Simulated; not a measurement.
# What a change does: single-point calculation on CH₄FGeN

System: CH₄FGeN, SMILES N=[C](F)[GeH3].
Method of run 1: RKS wB97M-V/def2-SVP.

The geometry comes from this level: PBE0-D4/def2-TZVP. Text and figures count atoms from 1; the logs count them from 0 in places.

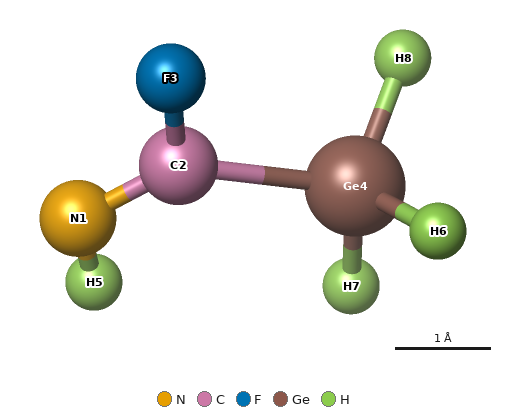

Figure 1. The structure (ball-and-stick view, seen at a tilt; atoms are numbered from 1 in the order of the input). Sticks mark near contacts. Bond lengths as drawn: C–F 1.35 Å, C–Ge 1.98 Å, C–N 1.25 Å, Ge–H 1.53 Å and H–N 1.02 Å.

### The input, run 1
```yaml
crystal:
  periodic: [false, false, false]
  atoms:
    - {symbol: N, position_ang: [1.895869, 0.222254, -0.348528]}
    - {symbol: C, position_ang: [0.908058, 0.027267, 0.385604]}
    - {symbol: F, position_ang: [1.137380, -0.127061, 1.702377]}
    - {symbol: Ge, position_ang: [-1.019876, -0.103784, -0.035486]}
    - {symbol: H, position_ang: [1.617199, 0.325378, -1.319862]}
    - {symbol: H, position_ang: [-1.766230, 1.006927, 0.710324]}
    - {symbol: H, position_ang: [-1.149662, 0.071557, -1.553948]}
    - {symbol: H, position_ang: [-1.530739, -1.479638, 0.403720]}
basis:
  gaussian: {orbitals: def2-SVP}
hamiltonian: {xc: {name: wB97M-V}}
output: {orbitals: {seedname: orbitals}}
```

Hardware: 4 CPU threads, shared host.

### Output (run 1)
```
Functional definition: wB97M-V
  parameter omega = 0.3/bohr
  parameter cx = 0.15
  parameter cx01 = 1.007
  parameter cx10 = 0.259
  parameter css00 = 0.443
  parameter css04 = -1.437
  parameter css10 = -4.535
  parameter css20 = -3.390
  parameter css43 = 4.278
  parameter cos00 = 1.000
  parameter cos10 = 1.358
  parameter cos20 = 2.924
  parameter cos21 = -8.812
  parameter cos60 = -1.390
  parameter cos61 = 9.142
  parameter b = 6.0
  parameter c = 0.01
  gx(w, u) = 1 - cx + cx01*u + cx10*w
  gss(w, u) = css00 + css04*u^4 + css10*w + css20*w^2 + css43*w^4*u^3
  gos(w, u) = cos00 + cos10*w + (cos20 + cos21*u)*w^2 + (cos60 + cos61*u)*w^6
  exchange = spin_sum(e_x_unif_sr(omega)*gx(b97_w, b97_u_x)) + cx*exact_x_sr(omega) + exact_x_lr(omega)
  correlation = spin_sum(e_c_pw_mod_same_spin*gss(b97_w, b97_u_same))
      + integral(e_c_pw_mod_opposite_spin*gos(b97_w_opposite, b97_u_opposite)) + vv10(b, c)
938 factors; integrals over basis functions are off by at most 1.3e-3 eV
243 factors; integrals over basis functions are off by at most 4.8e-6 eV
mean field evaluation 1: about -61806.4339 eV, gradient 4.3e1 eV
mean field evaluation 2: about -61805.6477 eV, gradient 4.9e1 eV
mean field evaluation 4: about -61810.1147 eV, gradient 2.2e0 eV
mean field evaluation 8: about -61810.1805 eV, gradient 2.0e-1 eV
mean field evaluation 16: about -61810.1806 eV, gradient 3.3e-5 eV
mean field -61810.18064553 eV, -2271.4822422780 hartree, gradient 3.3e-5 eV, S^2 0.000000; 0 other end points of the search recorded, 0 dependent functions left out
reference -61810.18068092 eV, -2271.4822435785 hartree; 29, 29 occupied and 65, 65 virtual orbitals, 938 factors
Total energy: -61810.18068092 eV, -2271.4822435785 hartree
```

The input of run 2 differs as follows (lines with − go, lines with + come):
```diff
-  gaussian: {orbitals: def2-SVP}
+  gaussian: {orbitals: "def2-QZVPP.json"}
```

What does this change do to the results?

The total energy of run 2 is 348.0 kcal/mol lower, which measures the change of settings and not a stability. The HOMO goes from −10.28 to −10.53 eV. The LUMO goes from 1.84 to 1.45 eV. The basis functions go from 94 to 380.

### Output (run 2)
```
Functional definition: wB97M-V
  parameter omega = 0.3/bohr
  parameter cx = 0.15
  parameter cx01 = 1.007
  parameter cx10 = 0.259
  parameter css00 = 0.443
  parameter css04 = -1.437
  parameter css10 = -4.535
  parameter css20 = -3.390
  parameter css43 = 4.278
  parameter cos00 = 1.000
  parameter cos10 = 1.358
  parameter cos20 = 2.924
  parameter cos21 = -8.812
  parameter cos60 = -1.390
  parameter cos61 = 9.142
  parameter b = 6.0
  parameter c = 0.01
  gx(w, u) = 1 - cx + cx01*u + cx10*w
  gss(w, u) = css00 + css04*u^4 + css10*w + css20*w^2 + css43*w^4*u^3
  gos(w, u) = cos00 + cos10*w + (cos20 + cos21*u)*w^2 + (cos60 + cos61*u)*w^6
  exchange = spin_sum(e_x_unif_sr(omega)*gx(b97_w, b97_u_x)) + cx*exact_x_sr(omega) + exact_x_lr(omega)
  correlation = spin_sum(e_c_pw_mod_same_spin*gss(b97_w, b97_u_same))
      + integral(e_c_pw_mod_opposite_spin*gos(b97_w_opposite, b97_u_opposite)) + vv10(b, c)
1325 factors; their error is unknown
289 factors; integrals over basis functions are off by at most 7.9e-6 eV
mean field evaluation 1: about -61820.6579 eV, gradient 5.1e1 eV
mean field evaluation 2: about -61819.6917 eV, gradient 5.6e1 eV
mean field evaluation 4: about -61825.1739 eV, gradient 2.8e0 eV
mean field evaluation 8: about -61825.2695 eV, gradient 4.3e-1 eV
mean field evaluation 16: about -61825.2697 eV, gradient 1.0e-5 eV
mean field -61825.26966348 eV, -2272.0367534599 hartree, gradient 1.0e-5 eV, S^2 0.000000; 0 other end points of the search recorded, 0 dependent functions left out
reference -61825.26971942 eV, -2272.0367555157 hartree; 29, 29 occupied and 351, 351 virtual orbitals, 1325 factors
Total energy: -61825.26971942 eV, -2272.0367555157 hartree
```

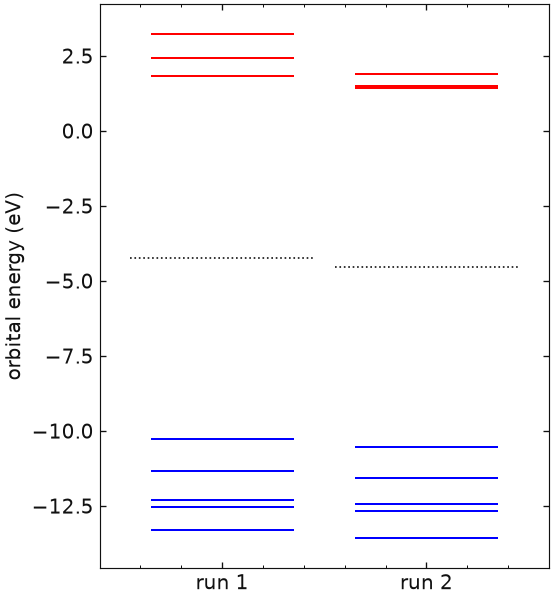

Figure 2. The five highest filled and three lowest empty orbital energies of the two runs; the dotted lines part filled from empty levels. The HOMO–LUMO gap is 12.11 eV in run 1 and 11.97 eV in run 2.

### The two runs side by side

```tsv
quantity	run 1	run 2
outcome	converged	converged
total energy (hartree)	−2271.482244	−2272.036756
HOMO (eV)	−10.28	−10.53
LUMO (eV)	1.84	1.45
basis functions	94	380
wall time (shared host)	1.9 s	7 s
```
